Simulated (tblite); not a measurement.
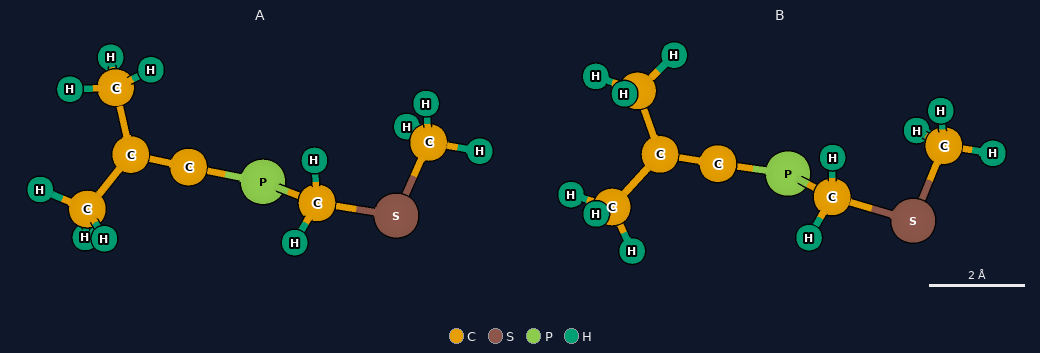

Two geometries of C$_{6}$H$_{11}$PS, drawn at one scale. One is the start of a relaxation, the other its converged end. The picture is a ball-and-stick view, seen at a tilt.

All numbers below come from GFN2-xTB geometry optimisation, gas phase (tblite 0.8.0). 

Which one is relaxed?

Answer. Structure B is the relaxed one. The largest moves after the best rigid fit, 0.97 Å, are those of H atoms. By element the largest moves are H 0.97 Å, P 0.33 Å, C 0.22 Å, S 0.14 Å. Near-neighbour distances that change, for instance: C–H 1.136 → 1.090 Å, C–S 1.774 → 1.814 Å, C–P 1.665 → 1.634 Å, C–C 1.473 → 1.503 Å. Among the angles between lasting bonds that change: C–P–C 113.7° → 98.0°, C–C–C 126.5° → 115.8°, C–S–C 109.1° → 98.7°. Groups turn about C–C by about 55°, C–C by about 50°. The energy falls by 0.862 eV in 117 geometry steps.

Timing: the GFN2-xTB geometry optimisation behind this (19 atoms in its input) needed 1.7 s of wall time on one thread of Arm Neoverse N1, with a peak memory of 0.18 GiB. The host was shared, so the time is rough.
